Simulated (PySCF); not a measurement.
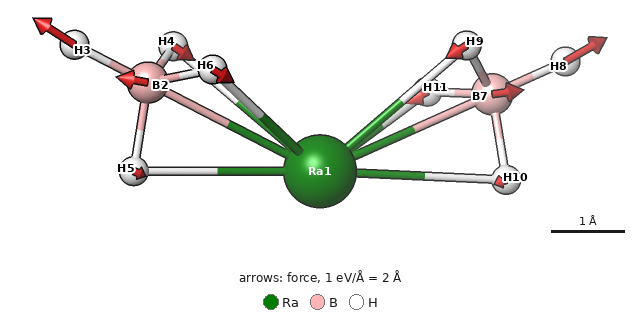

Starting geometry of RaB2H8 with the computed forces as red arrows. Style: ball-and-stick. Shown at a tilt.

Theory: RKS PBE0, Ra CRENBL with ECP78, B def2-SVP, H def2-SVP; non-relativistic Hamiltonian with scalar-relativistic core potentials; density fitting in PySCF 2.14.0. 

Question: Is this structure relaxed? If not, where do the atoms go?

Answer: It isn't relaxed: the largest force vector, on H atoms, is 0.37 eV/Å. The final displacements follow the starting forces only in part (cosine between the two patterns 0.65). Over 8 geometry steps the energy falls by 3.83 kJ/mol. The largest force component goes from 0.32 to 0.0065 eV/Å. The largest moves after the best rigid fit, 0.068 Å, are those of H3 and H8. Largest moves by element: H 0.068 Å, B 0.035 Å, Ra 0.012 Å. Some distances before and after: Ra1–H4 2.676 → 2.627 Å, Ra1–H11 2.676 → 2.636 Å, Ra1–H10 2.676 → 2.713 Å, Ra1–B2 2.818 → 2.847 Å. Bond angles that change, for instance: Ra1–H9–B7 83.3° → 86.7°, Ra1–B2–H4 70.6° → 67.1°, Ra1–B2–H3 180.0° → 176.8°. The run took 31 s on 2 threads of Arm Neoverse V1 (shared host), peak memory 1.4 GiB.
